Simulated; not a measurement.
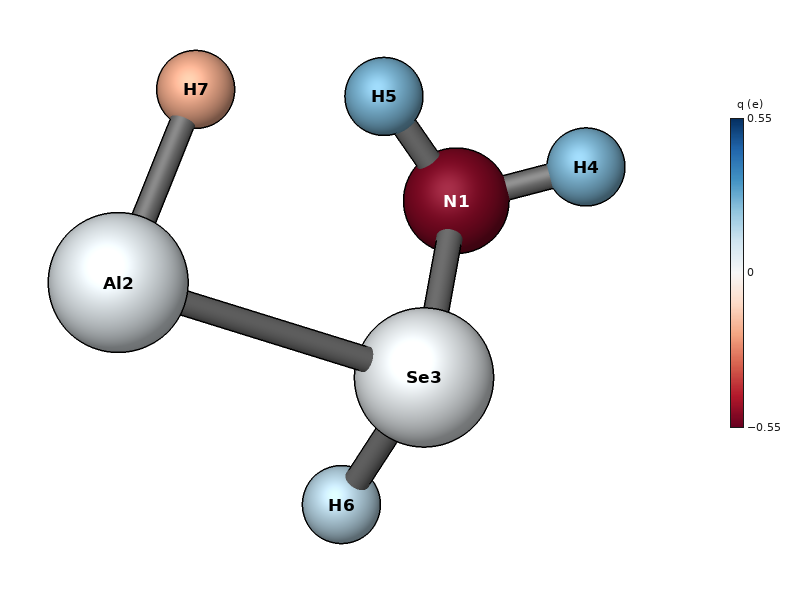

Atoms are coloured by their Mulliken charges. The computed structure is the end point of a PBE0-D4/def2-TZVP optimisation. No frequency run is at hand to confirm it as a minimum. Method: RKS PBE0-D4/def2-TZVP.

Which atom carries the highest charge (most positive or least negative)?

H4, H5 (0.25 e).

And the lowest?

N1 (−0.51 e).

Give the Mulliken charges atom by atom.

```
atom  value (e)
  N1      −0.51
 Al2       0.04
 Se3       0.03
  H4       0.25
  H5       0.25
  H6       0.15
  H7      −0.20
```

Mulliken values depend strongly on the basis set and can even reverse the polarity of a bond.

The PBE0-D4/def2-TZVP run behind this (7 atoms in its input) took 58 s on 2 threads of Arm Neoverse V1. The host was shared, so the time is rough. The program was a development build.
